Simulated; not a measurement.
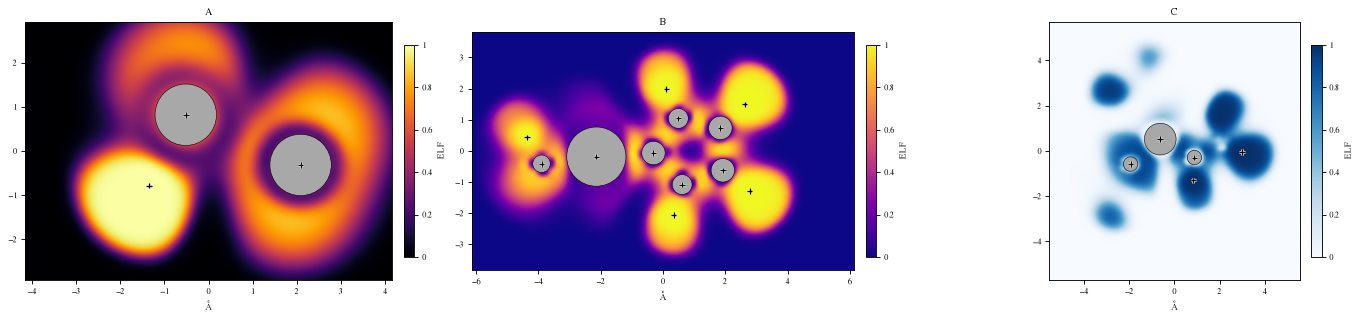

The electron localisation function of 3 systems, each on a plane through atoms (crosses mark nuclei in the plane; grey discs cover the cores).

These are results of RKS PBE0-D4/def2-TZVP, not measurements.

System 1: C₃H₁₂ClN₃Si, the plane of atoms N3, Si1 and N9. Geometry: r2SCAN-D4/def2-SVP.

```yaml
atoms:
  - { symbol: Si, position_ang: [-0.0098, 0.0164, 0.0267] }
  - { symbol: Cl, position_ang: [-0.0106, 0.0382, 2.1426] }
  - { symbol: N, position_ang: [1.6200, -0.0383, -0.4945] }
  - { symbol: C, position_ang: [2.7532, 0.6339, 0.1086] }
  - { symbol: H, position_ang: [1.8574, -0.7763, -1.1507] }
  - { symbol: H, position_ang: [3.3595, 1.1800, -0.6373] }
  - { symbol: H, position_ang: [2.3976, 1.3698, 0.8459] }
  - { symbol: H, position_ang: [3.4265, -0.0577, 0.6495] }
  - { symbol: N, position_ang: [-0.8028, 1.4348, -0.5201] }
  - { symbol: C, position_ang: [-1.9776, 2.0378, 0.0789] }
  - { symbol: H, position_ang: [-0.2415, 2.0687, -1.0814] }
  - { symbol: H, position_ang: [-2.6705, 2.4312, -0.6867] }
  - { symbol: H, position_ang: [-2.5286, 1.2805, 0.6585] }
  - { symbol: H, position_ang: [-1.7394, 2.8628, 0.7780] }
  - { symbol: N, position_ang: [-0.8486, -1.3782, -0.5114] }
  - { symbol: C, position_ang: [-0.7540, -2.6977, 0.0828] }
  - { symbol: H, position_ang: [-1.7008, -1.2105, -1.0385] }
  - { symbol: H, position_ang: [-0.8126, -3.4922, -0.6827] }
  - { symbol: H, position_ang: [0.2184, -2.8060, 0.5896] }
  - { symbol: H, position_ang: [-1.5357, -2.8971, 0.8420] }
```

System 2: BiH₂I, the plane of atoms H3, Bi1 and I4. Geometry: PBE-D4/def2-TZVP; core potentials replace the inner electrons of Bi and I.

```xyz
4

Bi    0.1001    0.1843    0.8884
H     1.6007    0.1991   -0.1241
H    -0.5766    1.5042   -0.1495
I    -1.1241   -1.8875   -0.6148
```

System 3: C₃H₅CuN₂O (Cu(IH)(OH)), the molecular plane. Geometry: r2SCAN-D4/def2-SVP.

```xyz
12

Cu    0.0088   -0.1420   -2.1433
C    -0.0355   -0.0364   -0.3098
N    -1.0516   -0.3736    0.5422
C    -0.7366   -0.1586    1.8717
C     0.5349    0.3330    1.8820
N     0.9292    0.3972    0.5575
H    -1.9343   -0.7378    0.2041
H    -1.4247   -0.3692    2.6862
H     1.1742    0.6361    2.7069
H     1.8310    0.7247    0.2331
O    -0.0589   -0.2858   -3.9107
H     0.7635    0.0124   -4.3200
```

Which map belongs to which system?

Answer. Panel A is system 2, BiH₂I: the plane holds Bi, H and I. Bi–I (2.84 Å): the ELF peaks at about 0.70 in the valence shell of I, 1.2 Å from its nucleus, and is about 0.60 at the midpoint. Panel B is system 3, C₃H₅CuN₂O: the plane holds Cu, C, N, H and O. C–C (1.36 Å): the ELF peaks at about 0.95 between the atoms, as expected for a covalent bond. Panel C is system 1, C₃H₁₂ClN₃Si: the plane holds Si, N and H. Si–N (1.71 Å): the ELF peaks at about 0.90 between the atoms: a polar covalent bond.

Cost: 3 timed runs behind this (PBE0-D4/def2-TZVP single point; inputs of 4 to 20 atoms) took 4.5 to 15 s of wall time each, on 4 threads of various Intel Xeon processors. Launch command of the longest: `dft run in.yaml --threads 4 --pin off --events-out ev --progress --plain --max-ram 4787MiB`. The hosts were shared, so the times are rough. The program was a development build.
